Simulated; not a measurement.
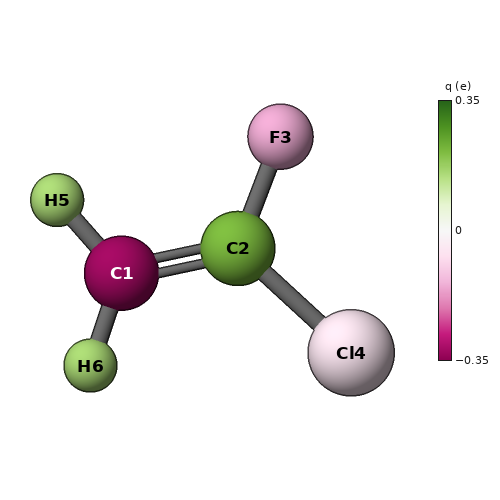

Atoms are coloured by their Mulliken charges. The computed structure is the end point of a PBE0-D4/def2-TZVP optimisation. No frequency run is at hand to confirm it as a minimum. Method: RKS PBE0-D4/def2-TZVP.

List the Mulliken charges.

| atom | value (e) |
| --- | --- |
| C1 | −0.32 |
| C2 | 0.21 |
| F3 | −0.15 |
| Cl4 | −0.05 |
| H5 | 0.15 |
| H6 | 0.16 |

Mulliken values depend strongly on the basis set and can even reverse the polarity of a bond.

Run time: the PBE0-D4/def2-TZVP relaxation behind this (6 atoms in its input) took 26 s on 2 threads (processor not recorded). The program was a development build.
